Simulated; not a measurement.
# Band structure of In₂Te₂ monolayer

In₂Te₂ monolayer; a = 4.313 Å in the plane. The bands below were computed with PBE (a plane-wave cutoff of 420 eV and 12 × 12 × 1 k-points). Zero is the top of the valence band.

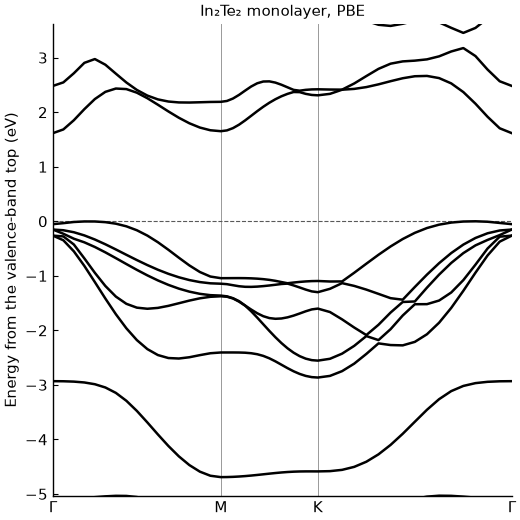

Along this path the valence-band top lies between Γ and K (about 19 % of the way from Γ) and the conduction-band bottom at Γ. The gap between them is 1.62 eV and indirect; the smallest vertical gap is 1.67 eV, at Γ. Another maximum, between Γ and M (about 19 % of the way from Γ), lies only 3 meV lower. The top valence bands (6 of them) reach down to −4.7 eV. PBE as a rule gives too small a gap, so the measured one is probably larger. Spin–orbit coupling is left out.

Run time: 30 s on 2 threads of Arm Neoverse V1, shared host (SCF, bands and DOS, PBE-D3(BJ), InTe, 4 atoms, k-mesh 12×12×1, cutoff 420 eV).
